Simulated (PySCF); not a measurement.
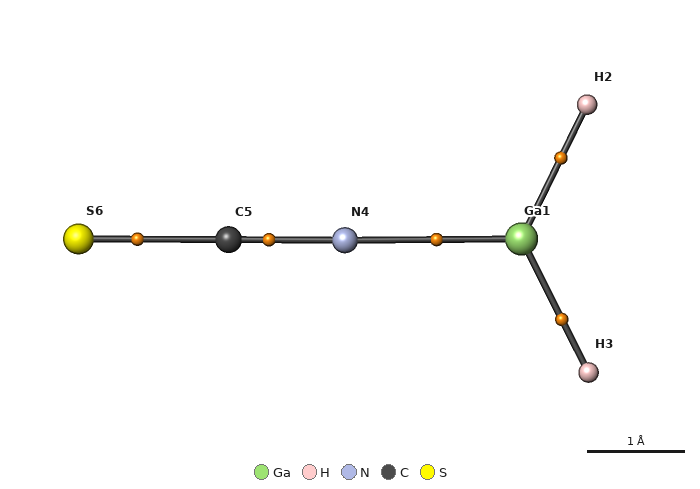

Figure. GaH2(NCS) (CH2GaNS). Molecular graph of the electron density (QTAIM): bond paths, bond critical points (orange), ring points (yellow, if any); weak paths are dashed.

Level of theory: PBE0/def2-TZVP (PySCF), at a geometry from GFN2-xTB. No frequency check shows the geometry to be a minimum. GFN2-xTB bond lengths at metals and heavier atoms can be off by up to 0.1 Å and shapes distorted, which carries into these values.

Question: How many critical points of each kind are there, and does the count close?

Answer: 6 nuclei, 5 bond, 0 ring and 0 cage critical points: 6 − 5 + 0 − 0 = 1, as the Poincaré–Hopf relation requires.

Question: Give the properties at the bond critical points.

Answer:
```json
{"bond": "N4–C5", "length (Å)": "1.202", "ρ (a.u.)": "0.436", "∇²ρ (a.u.)": "−0.65", "ε": "0.04", "H (a.u.)": "−0.824"}
{"bond": "C5–S6", "length (Å)": "1.551", "ρ (a.u.)": "0.249", "∇²ρ (a.u.)": "+0.40", "ε": "0.00", "H (a.u.)": "−0.296"}
{"bond": "Ga1–N4", "length (Å)": "1.826", "ρ (a.u.)": "0.125", "∇²ρ (a.u.)": "+0.60", "ε": "0.00", "H (a.u.)": "−0.039"}
{"bond": "Ga1–H2 (2 alike)", "length (Å)": "1.545", "ρ (a.u.)": "0.121", "∇²ρ (a.u.)": "+0.14", "ε": "0.01", "H (a.u.)": "−0.060"}
```

Question: What kind of interaction is N4–C5?

Answer: Shared-shell (covalent): ρ = 0.436, ∇²ρ = −0.65, H = −0.824 a.u.

The PySCF run behind this (6 atoms in its input) needed 19 s of wall time on one thread of Arm Neoverse V2. The host was shared, so the time is rough.
